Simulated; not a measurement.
# Na4HgP2: one candidate structure, part 3 of 4

Where does Na4HgP2 go from the start given, K2PdBr4 type (P4/mmm, No. 123)?

DFT PBE, scalar-relativistic, plane waves, PAW. Earlier steps stand in the parts before.

**4. A loose first relaxation**

input.yaml reads:

```yaml
crystal:
  lattice:
    - [7.230928189, 0.0, 0.0]
    - [0.0, 7.230928189, 0.0]
    - [0.0, 0.0, 3.3331510224]
  atoms:
    - { symbol: Na, position: [0.2738694891, 0.2738694891, 0.0] }
    - { symbol: Na, position: [0.7261305109, 0.2738694891, 0.0] }
    - { symbol: Na, position: [0.7261305109, 0.7261305109, 0.0] }
    - { symbol: Na, position: [0.2738694891, 0.7261305109, 0.0] }
    - { symbol: Hg, position: [0.0, 0.0, 0.0] }
    - { symbol: P, position: [0.5, 0.0, 0.5] }
    - { symbol: P, position: [0.0, 0.5, 0.5] }
basis:
  ecutwfc: 420
kpoints:
  mp_grid: { grid: [4, 4, 6] }
hamiltonian:
  xc: pbe
scf:
  occupations: { method: gaussian, width: 0.1 }
  lower_state_search: "off"
output:
  forces: true
  stress: true
  eigenvalues: true
relax:
  adjacent_minimum: "off"
  f_tol: 0.04
  max_steps: 70
  cell: { stress_tol: 0.4 }
```

The run is started by

```
dft run input.yaml --threads 1 --pin off --max-ram 2560MiB --backend cpu --events-out ev --progress --plain --runs-dir out
```

Log:

```text
Warning: RAYON_NUM_THREADS=1 ignored (pool sized by the plan → 1); use --threads N
Engine: dft, x86_64-unknown-linux-gnu
Pseudopotentials: kind: paw
Pseudopotential: Na, paw, valence charge 9, recommended cutoff 420 eV (normal), Na.paw
Pseudopotential: Hg, paw, valence charge 20, recommended cutoff 420 eV (normal), Hg.paw
Pseudopotential: P, paw, valence charge 5, recommended cutoff 420 eV (normal), P.paw
Functional definition: PBE
  parameter kappa = 0.804
  parameter beta = 0.06672455060314922
  exchange = pbe_x(kappa = kappa, mu = beta*pi^2/3)
  correlation = pbe_c(beta = beta)
Crystal: 7 atoms, lattice volume = 174.278 Å³
Basis set: ecut = 420 eV, 3411 PW (Γ), exchange–correlation on 100×100×48 points (8 copies of the dense FFT grid, shifted against one another)
Bands: 40, of which v1, the nominal top of the filled ones, is band 33 counted from 1 (32 counted from 0)
Symmetry: 16 space group operations
Space group: P4/mmm (ITA 123), of the structure as read, at distance tolerance 5.6e-5 Å
k-points: 24 of 96
Non-local potential: Na, projectors of the file, l = 0: 3, l = 1: 2, l = 2: 1
Non-local potential: Hg, projectors of the file, l = 0: 3, l = 1: 2, l = 2: 2, l = 3: 1
Non-local potential: P, projectors of the file, l = 0: 2, l = 1: 2, l = 2: 2
PAW form: soft (Blöchl's): semilocal exchange-correlation on the pseudo side does not see the compensation charge
PAW one-centre angular grid: Na, 110 points (default); XC on 64 Gauss nodes
PAW one-centre angular grid: Hg, 590 points (default); XC on 64 Gauss nodes
PAW one-centre angular grid: P, 110 points (default); XC on 64 Gauss nodes
Initial density: superposition of atomic densities (neutral atoms: chi_scale 0, normalization atom), corrected by the library's trained network
Initial wavefunctions: pseudopotential atomic-orbital guess
Functional: x = pbe(κ = 0.804, μ = 0.2195149727645171), c = pbe(β = 0.06672455060314922)
SCF iter   1: F=—  HF=-21270.900070 eV  |F-HF|=—  |Δ(HF+E_count)|=         —  Δρ=6.25e-3  dr2=1.34e-1  ethr=1.77e-3  ⟨swp⟩=7.8  Hψ=3887  notcnv=0  defer=1
preconditioner: auto → LDOS  [metal: Δε(μ)=0.049 eV  Ē_g=7.730 eV  σ=0.100 eV  W_gap=0.27  n_scr=38 (ndim 8)  ℏωp=14.3 eV  f_vac=0.047  D(μ)=1.08/eV (n_scr^D=4)  β→1.0]
SCF iter   2: F=—  HF=-21270.859580 eV  |F-HF|=—  |Δ(HF+E_count)|=   4.05e-2  Δρ=2.06e-3  dr2=2.27e-2  ethr=2.03e-4  ⟨swp⟩=2.4  Hψ=1613  notcnv=0  defer=35
SCF iter   3: F=—  HF=-21270.854823 eV  |F-HF|=—  |Δ(HF+E_count)|=   4.76e-3  Δρ=1.33e-3  dr2=5.49e-3  ethr=3.44e-5  ⟨swp⟩=2.4  Hψ=1349  notcnv=0  defer=35
SCF iter   4: F=—  HF=-21270.853238 eV  |F-HF|=—  |Δ(HF+E_count)|=   1.58e-3  Δρ=2.13e-4  dr2=2.19e-4  ethr=8.32e-6  ⟨swp⟩=2.0  Hψ=1425  notcnv=0  defer=32
SCF iter   5: F=—  HF=-21270.853219 eV  |F-HF|=—  |Δ(HF+E_count)|=   1.90e-5  Δρ=8.27e-5  dr2=2.84e-5  ethr=3.32e-7  ⟨swp⟩=2.0  Hψ=1245  notcnv=0  defer=32
SCF iter   6: F=—  HF=-21270.853196 eV  |F-HF|=—  |Δ(HF+E_count)|=   2.36e-5  Δρ=1.41e-5  dr2=6.98e-7  ethr=4.30e-8  ⟨swp⟩=2.1  Hψ=1203  notcnv=0  defer=32
SCF iter   7: F=-21270.853196 eV  HF=-21270.853196 eV  |F-HF|=7.59e-9  |Δ(HF+E_count)|=   7.09e-7  Δρ=3.76e-6  dr2=4.72e-8  ethr=1.52e-10  ⟨swp⟩=11.5  Hψ=4609  notcnv=0
SCF 1 converged in 7 iterations: F = -21270.853196 eV  dr2 = 4.72e-8
relax step   1: F+E_penalty+E_count = -21270.85319649 eV  Δ(F+E_penalty+E_count) = +0.000e0 eV  max|allowed force component| = 3.505e-2 eV/Å  Δτ_max = 0.0000 Å  P = -0.377 GPa  Ω = 174.278 Å³  (7 SCF iters, dr2 threshold 1.00e-7 eV, accepted)
Crystal: 7 atoms, lattice volume = 171.921 Å³
Basis set: ecut = 420 eV, 3395 PW (Γ), exchange–correlation on 100×100×48 points (8 copies of the dense FFT grid, shifted against one another)
Initial density: handed on by an earlier stage of this run
Initial wavefunctions: those handed on with the density
iter 1 solved again at ethr=1.79e-5 eV; its pass at ethr=3.10e-3 eV (dr2=1.18e-2 eV) is discarded
SCF iter   1: F=—  HF=-21271.080793 eV  |F-HF|=—  |Δ(HF+E_count)|=         —  Δρ=2.58e-3  dr2=1.17e-2  ethr=1.79e-5  ⟨swp⟩=2.4  Hψ=5445  notcnv=0
preconditioner: auto → LDOS  [metal: Δε(μ)=0.002 eV  Ē_g=7.658 eV  σ=0.100 eV  W_gap=0.01  n_scr=38 (ndim 8)  ℏωp=14.4 eV  f_vac=0.073  D(μ)=1.82/eV (n_scr^D=8)  β→1.0]
SCF iter   2: F=—  HF=-21271.080770 eV  |F-HF|=—  |Δ(HF+E_count)|=   2.30e-5  Δρ=1.37e-3  dr2=7.20e-3  ethr=1.78e-5  ⟨swp⟩=3.0  Hψ=1891  notcnv=0
SCF iter   3: F=—  HF=-21271.079013 eV  |F-HF|=—  |Δ(HF+E_count)|=   1.76e-3  Δρ=4.74e-4  dr2=6.12e-4  ethr=1.09e-5  ⟨swp⟩=2.0  Hψ=1548  notcnv=0
SCF iter   4: F=—  HF=-21271.078876 eV  |F-HF|=—  |Δ(HF+E_count)|=   1.38e-4  Δρ=1.69e-4  dr2=6.41e-5  ethr=9.27e-7  ⟨swp⟩=2.0  Hψ=1689  notcnv=0
SCF iter   5: F=—  HF=-21271.078879 eV  |F-HF|=—  |Δ(HF+E_count)|=   3.16e-6  Δρ=3.72e-5  dr2=7.21e-6  ethr=9.71e-8  ⟨swp⟩=2.0  Hψ=1696  notcnv=0
SCF iter   6: F=—  HF=-21271.078882 eV  |F-HF|=—  |Δ(HF+E_count)|=   3.13e-6  Δρ=1.02e-5  dr2=7.06e-7  ethr=1.06e-9  ⟨swp⟩=7.6  Hψ=4129  notcnv=0
SCF iter   7: F=-21271.078882 eV  HF=-21271.078882 eV  |F-HF|=5.17e-10  |Δ(HF+E_count)|=   2.06e-7  Δρ=2.09e-6  dr2=1.51e-8  ethr=1.06e-9  ⟨swp⟩=5.2  Hψ=3149  notcnv=0
SCF 2 converged in 7 iterations: F = -21271.078882 eV  dr2 = 1.51e-8
relax step   2: F+E_penalty+E_count = -21271.07888230 eV  Δ(F+E_penalty+E_count) = -2.257e-1 eV  max|allowed force component| = 1.671e-2 eV/Å  Δτ_max = 0.0267 Å  P = -0.344 GPa  Ω = 171.921 Å³  energy of the carried Pulay correction = +1.719e-4 eV  (7 SCF iters, dr2 threshold 7.00e-7 eV, accepted)
Crystal: 7 atoms, lattice volume = 166.411 Å³
Basis set: ecut = 420 eV, 3251 PW (Γ), exchange–correlation on 100×100×48 points (8 copies of the dense FFT grid, shifted against one another)
iter 1 solved again at ethr=1.39e-4 eV; its pass at ethr=3.10e-3 eV (dr2=9.20e-2 eV) is discarded
SCF iter   1: F=—  HF=-21271.146620 eV  |F-HF|=—  |Δ(HF+E_count)|=         —  Δρ=3.50e-3  dr2=9.18e-2  ethr=1.39e-4  ⟨swp⟩=2.0  Hψ=4669  notcnv=0
preconditioner: auto → LDOS  [metal: Δε(μ)=0.029 eV  Ē_g=7.692 eV  σ=0.100 eV  W_gap=0.16  n_scr=30 (ndim 8)  ℏωp=14.7 eV  f_vac=0.063  D(μ)=2.51/eV (n_scr^D=8)  β→1.0]
SCF iter   2: F=—  HF=-21271.129225 eV  |F-HF|=—  |Δ(HF+E_count)|=   1.74e-2  Δρ=1.59e-3  dr2=8.54e-3  ethr=1.39e-4  ⟨swp⟩=2.0  Hψ=1368  notcnv=0
SCF iter   3: F=—  HF=-21271.128449 eV  |F-HF|=—  |Δ(HF+E_count)|=   7.76e-4  Δρ=9.86e-4  dr2=2.57e-3  ethr=1.29e-5  ⟨swp⟩=2.0  Hψ=1922  notcnv=0
SCF iter   4: F=—  HF=-21271.127903 eV  |F-HF|=—  |Δ(HF+E_count)|=   5.46e-4  Δρ=2.56e-4  dr2=5.24e-4  ethr=3.89e-6  ⟨swp⟩=2.0  Hψ=1655  notcnv=0
SCF iter   5: F=—  HF=-21271.127710 eV  |F-HF|=—  |Δ(HF+E_count)|=   1.93e-4  Δρ=1.04e-4  dr2=8.46e-5  ethr=7.95e-7  ⟨swp⟩=2.0  Hψ=1040  notcnv=0
SCF iter   6: F=—  HF=-21271.127704 eV  |F-HF|=—  |Δ(HF+E_count)|=   5.77e-6  Δρ=1.73e-5  dr2=1.50e-6  ethr=1.28e-7  ⟨swp⟩=2.0  Hψ=1038  notcnv=0
SCF iter   7: F=-21271.127704 eV  HF=-21271.127704 eV  |F-HF|=9.04e-9  |Δ(HF+E_count)|=   3.56e-7  Δρ=3.43e-6  dr2=2.17e-8  ethr=1.06e-9  ⟨swp⟩=10.0  Hψ=4068  notcnv=0
SCF 3 converged in 7 iterations: F = -21271.127704 eV  dr2 = 2.17e-8
relax step   3: F+E_penalty+E_count = -21271.12770446 eV  Δ(F+E_penalty+E_count) = -4.882e-2 eV  max|allowed force component| = 2.419e-2 eV/Å  Δτ_max = 0.0205 Å  P = +0.217 GPa  Ω = 166.411 Å³  energy of the carried Pulay correction = +6.144e-4 eV  (7 SCF iters, dr2 threshold 7.00e-7 eV, accepted)
Crystal: 7 atoms, lattice volume = 168.505 Å³
Basis set: ecut = 420 eV, 3323 PW (Γ), exchange–correlation on 100×100×48 points (8 copies of the dense FFT grid, shifted against one another)
iter 1 solved again at ethr=2.13e-5 eV; its pass at ethr=3.10e-3 eV (dr2=1.40e-2 eV) is discarded
SCF iter   1: F=—  HF=-21271.139475 eV  |F-HF|=—  |Δ(HF+E_count)|=         —  Δρ=1.50e-3  dr2=1.41e-2  ethr=2.13e-5  ⟨swp⟩=1.5  Hψ=4540  notcnv=0
preconditioner: auto → LDOS  [metal: Δε(μ)=0.030 eV  Ē_g=7.811 eV  σ=0.100 eV  W_gap=0.17  n_scr=30 (ndim 8)  ℏωp=14.6 eV  f_vac=0.059  D(μ)=1.62/eV (n_scr^D=8)  β→1.0]
SCF iter   2: F=—  HF=-21271.137372 eV  |F-HF|=—  |Δ(HF+E_count)|=   2.10e-3  Δρ=1.06e-3  dr2=1.07e-2  ethr=2.13e-5  ⟨swp⟩=2.1  Hψ=1627  notcnv=0
SCF iter   3: F=—  HF=-21271.134904 eV  |F-HF|=—  |Δ(HF+E_count)|=   2.47e-3  Δρ=2.24e-4  dr2=2.49e-4  ethr=1.62e-5  ⟨swp⟩=2.1  Hψ=1374  notcnv=0  defer=1
SCF iter   4: F=—  HF=-21271.134755 eV  |F-HF|=—  |Δ(HF+E_count)|=   1.49e-4  Δρ=5.59e-5  dr2=2.02e-5  ethr=3.77e-7  ⟨swp⟩=2.1  Hψ=1252  notcnv=0  defer=1
SCF iter   5: F=-21271.134754 eV  HF=-21271.134754 eV  |F-HF|=5.63e-8  |Δ(HF+E_count)|=   2.96e-7  Δρ=1.96e-5  dr2=6.01e-7  ethr=1.06e-9  ⟨swp⟩=8.5  Hψ=4606  notcnv=0
SCF 4 converged in 5 iterations: F = -21271.134754 eV  dr2 = 6.01e-7
relax step   4: F+E_penalty+E_count = -21271.13475437 eV  Δ(F+E_penalty+E_count) = -7.050e-3 eV  max|allowed force component| = 2.421e-3 eV/Å  Δτ_max = 0.0162 Å  P = -0.023 GPa  Ω = 168.505 Å³  energy of the carried Pulay correction = +4.419e-4 eV  (5 SCF iters, dr2 threshold 7.00e-7 eV, accepted)
Initial wavefunctions: pseudopotential atomic-orbital guess (no wavefunctions were taken with the density)
iter 1 solved again at ethr=2.32e-7 eV; its pass at ethr=3.10e-3 eV (dr2=1.53e-4 eV) is discarded
SCF iter   1: F=—  HF=-21271.131336 eV  |F-HF|=—  |Δ(HF+E_count)|=         —  Δρ=3.44e-4  dr2=1.66e-5  ethr=2.32e-7  ⟨swp⟩=3.8  Hψ=6231  notcnv=0
preconditioner: auto → LDOS  [metal: Δε(μ)=0.037 eV  Ē_g=7.763 eV  σ=0.100 eV  W_gap=0.20  n_scr=30 (ndim 8)  ℏωp=14.6 eV  f_vac=0.065  D(μ)=1.91/eV (n_scr^D=8)  β→1.0]
SCF iter   2: F=—  HF=-21271.134368 eV  |F-HF|=—  |Δ(HF+E_count)|=   3.03e-3  Δρ=4.45e-5  dr2=1.12e-5  ethr=2.51e-8  ⟨swp⟩=2.1  Hψ=1694  notcnv=0
SCF iter   3: F=—  HF=-21271.134347 eV  |F-HF|=—  |Δ(HF+E_count)|=   2.15e-5  Δρ=2.31e-5  dr2=1.02e-6  ethr=1.70e-8  ⟨swp⟩=2.0  Hψ=1215  notcnv=0
SCF iter   4: F=—  HF=-21271.134366 eV  |F-HF|=—  |Δ(HF+E_count)|=   1.95e-5  Δρ=1.41e-5  dr2=3.83e-7  ethr=1.54e-9  ⟨swp⟩=2.0  Hψ=1740  notcnv=0
SCF iter   5: F=—  HF=-21271.134366 eV  |F-HF|=—  |Δ(HF+E_count)|=   3.06e-8  Δρ=2.21e-6  dr2=1.55e-8  ethr=5.80e-10  ⟨swp⟩=2.0  Hψ=1706  notcnv=0
SCF iter   6: F=-21271.134366 eV  HF=-21271.134366 eV  |F-HF|=1.51e-9  |Δ(HF+E_count)|=   5.64e-8  Δρ=4.80e-7  dr2=1.39e-9  ethr=6.79e-12  ⟨swp⟩=6.9  Hψ=3635  notcnv=0
SCF 5 converged in 6 iterations: F = -21271.134366 eV  dr2 = 1.39e-9
relax step   5: F+E_penalty+E_count = -21271.13436607 eV  Δ(F+E_penalty+E_count) = +3.883e-4 eV  max|allowed force component| = 2.437e-3 eV/Å  Δτ_max = 0.0000 Å  P = -0.021 GPa  Ω = 168.505 Å³  stress off target by 4.84e-2 GPa  SCF on the basis re-selected at this cell (its energy is not comparable with the rows above)  (6 SCF iters)
basis re-selected at this cell: Δ(F+E_penalty+E_count) = +3.883e-4 eV, ΔP = +0.002 GPa vs the last step (what re-selecting the basis moved, of the pressure what is left beyond the Pulay correction that the steps carried, after the strain that the cell walked since its last selection, with what the two solves' SCF thresholds leave and, on support functions, any second-order correction that the steps lacked; it is no measure of the basis error at this ecutwfc). This SCF's stress stands 4.84e-2 GPa from its target on what of the cell is left free (relax.cell.stress_tol is 4.00e-1 GPa) and its largest allowed force component is 2.44e-3 eV/Å (relax.f_tol is 4.00e-2 eV/Å): within both
SCF converged after 6 iterations
Free energy (F): -21271.134366 eV
Harris-Foulkes:  -21271.134366 eV  (|F-HF|=1.51e-9)
Internal energy: -21271.124686 eV  (E = F + TS)
E sigma→0 (E₀):  -21271.129526 eV
Entropy (-TS):   -0.009680 eV (-1.383 meV/atom)
Fermi energy:    5.245782 eV
--- Per-component energies (eV) ---
  E_band       = -1388.726135
  E_kinetic    = 1224.744612
  E_local      = -9651.546441  (includes V_loc(G=0)·N_el)
  E_nonlocal   = 600.061416
  E_hartree    = 3819.624695
  E_xc         = -498.078674
  E_vxc        = -582.470438  (∫ρ·V_xc dr)
  E_paw        = -12136.641463  (= ΣΔE_a)
  E_vpaw       = -618.767104  (= ΣTr[D̂ρ^β])
  E_aug_tail   = 0.000805  (compensation charges beyond the density's cutoff)
  E_ewald      = -4629.289635
  E_smearing   = -0.009680  (= −TS)
  E_closure    = -0.000000  (closes the sum)
  Σ components = -21271.134366   (vs F -21271.134366, Δ=0.00e0)
--- Forces (eV/Å), atoms counted from 1 ---
  atom   1  Na    -0.00243716    -0.00243716     0.00000000
  atom   2  Na     0.00243716    -0.00243716     0.00000000
  atom   3  Na     0.00243716     0.00243716     0.00000000
  atom   4  Na    -0.00243716     0.00243716     0.00000000
  atom   5  Hg     0.00000000     0.00000000     0.00000000
  atom   6  P      0.00000000     0.00000000     0.00000000
  atom   7  P      0.00000000     0.00000000     0.00000000
  max |Σ_I F_I| component: 4.34e-19 eV/Å
--- Stress (GPa, compression-positive) ---
       -0.007292       0.000000       0.000000
        0.000000      -0.007292       0.000000
        0.000000       0.000000      -0.048422
  P = ⅓ Tr σ = -0.0210 GPa (-0.210 kbar)
--- Band table (eV; the first three rows and the last of 24) ---
  k-point 0: bands = ["-109.5454", "-58.0219", "-58.0219", "-57.9136", "-47.0380", "-47.0366", "-47.0366", "-47.0353", "-19.0353", "-19.0171", "-19.0171", "-19.0005", "-18.9227", "-18.9111", "-18.9089", "-18.9089", "-18.9067", "-18.9000", "-18.9000", "-18.8834", "-4.6325", "-4.4086", "-2.3461", "-1.6782", "-1.5165", "-0.9928", "-0.9928", "0.0970", "2.3067", "2.3067", "3.3228", "3.3228", "4.4547", "8.0620", "8.1652", "8.1652", "8.5831", "8.5885", "10.0950", "10.0950"]
  k-point 1: bands = ["-109.5451", "-58.0211", "-58.0211", "-57.9231", "-47.0357", "-47.0343", "-47.0343", "-47.0330", "-19.0310", "-19.0132", "-19.0132", "-18.9971", "-18.9441", "-18.9411", "-18.9411", "-18.9383", "-18.9176", "-18.8959", "-18.8959", "-18.8798", "-4.2801", "-4.0807", "-1.9158", "-1.6433", "-1.4874", "-1.2286", "-1.2286", "0.4478", "2.7360", "2.7360", "3.6616", "3.6616", "4.8771", "6.3531", "6.4234", "8.4613", "8.5421", "8.5421", "10.4079", "10.4079"]
  k-point 2: bands = ["-109.5446", "-58.0197", "-58.0197", "-57.9422", "-47.0311", "-47.0297", "-47.0297", "-47.0285", "-19.0223", "-19.0095", "-19.0054", "-19.0054", "-19.0050", "-19.0050", "-19.0010", "-18.9902", "-18.9072", "-18.8876", "-18.8876", "-18.8725", "-3.3480", "-3.2182", "-1.6360", "-1.6360", "-1.5731", "-1.4380", "-1.1855", "1.8039", "3.4694", "3.5615", "3.8280", "3.8280", "4.5375", "4.5375", "6.1993", "8.7905", "8.7905", "8.9288", "9.5100", "10.5731"]
  k-point 23: bands = ["-109.5444", "-58.0190", "-58.0190", "-57.9517", "-47.0286", "-47.0274", "-47.0274", "-47.0264", "-19.0399", "-19.0370", "-19.0370", "-19.0335", "-19.0130", "-19.0008", "-19.0008", "-18.9918", "-18.8961", "-18.8848", "-18.8848", "-18.8736", "-2.6284", "-2.6284", "-1.7500", "-1.7500", "-1.5387", "-1.4276", "-0.9300", "2.0247", "2.0247", "3.8858", "4.0404", "4.3375", "5.0826", "5.3533", "7.3063", "7.5402", "9.5541", "9.5541", "9.7157", "9.8561"]
--- Relaxed structure (4 steps of the walk, 4 accepted, 1 SCFs on fresh bases) ---
  F+E_penalty+E_count = -21271.13436607 eV   max|allowed force component| = 2.437e-3 eV/Å   (the final SCF, on the basis selected at the relaxed cell)
  cell:  # Å, volume = 168.5048 Å³
    - [7.430905326164692, 1.0284364426858896e-33, 0.0]
    - [1.0284364426858896e-33, 7.430905326164692, 0.0]
    - [0.0, 0.0, 3.051609373048002]
  atoms:
    - { symbol: Na, position: [0.2716776889971284, 0.2716776889971284, 0.0] }
    - { symbol: Na, position: [0.7283223110028716, 0.2716776889971284, 0.0] }
    - { symbol: Na, position: [0.7283223110028716, 0.7283223110028716, 0.0] }
    - { symbol: Na, position: [0.2716776889971284, 0.7283223110028716, 0.0] }
    - { symbol: Hg, position: [6.854379768346996e-20, 3.995192375130437e-35, 0.0] }
    - { symbol: P, position: [0.5, 2.6634615834202907e-35, 0.5] }
    - { symbol: P, position: [6.854379768347014e-20, 0.5, 0.5] }
```

Run time: 62 s. Hardware: 1 thread of Intel Xeon at 2.70GHz, shared host; peak memory 0.5 GiB.

Relaxation path:

```
step  energy from step 1 (eV/cell)  largest force component (eV/Å)  pressure (GPa)  volume (Å³)
   1                        0.0000                          0.0351           -0.38       174.28
   2                       -0.2257                          0.0167           -0.34       171.92
   3                       -0.2745                          0.0242            0.22       166.41
   4                       -0.2816                          0.0024           -0.02       168.50
   5                       -0.2812                          0.0024           -0.02       168.50
```

Step 1 is the start. Step 5 repeats the geometry before it on a plane-wave basis chosen anew for that cell, so its energy need not be comparable with the rows above.

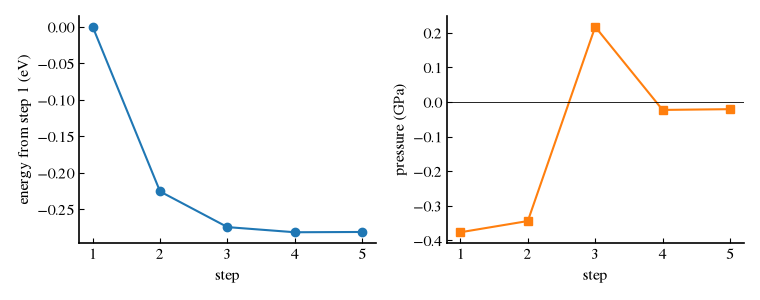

Energy and pressure along the relaxation.

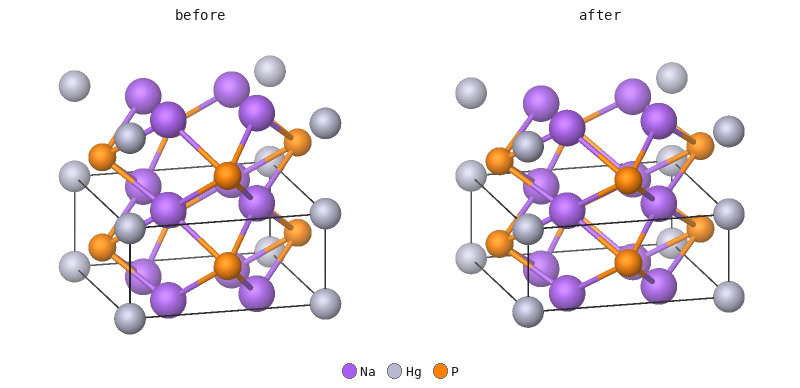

The structure before (left) and after (right) the relaxation, drawn at the same scale.

|  | before | after | change |
| --- | --- | --- | --- |
| a (Å) | 7.231 | 7.431 | +2.8 % |
| b (Å) | 7.231 | 7.431 | +2.8 % |
| c (Å) | 3.333 | 3.052 | -8.4 % |
| volume (Å³/atom) | 24.90 | 24.07 | -3.3 % |
| shortest distance (Å) | 2.801 | 2.855 | +1.9 % |
| space group (0.01 Å) | P4/mmm | P4/mmm | same |

The run keeps the 16 symmetry operations of the start, so it could not have lowered the symmetry.

(Part 3 of 4 ends here.)
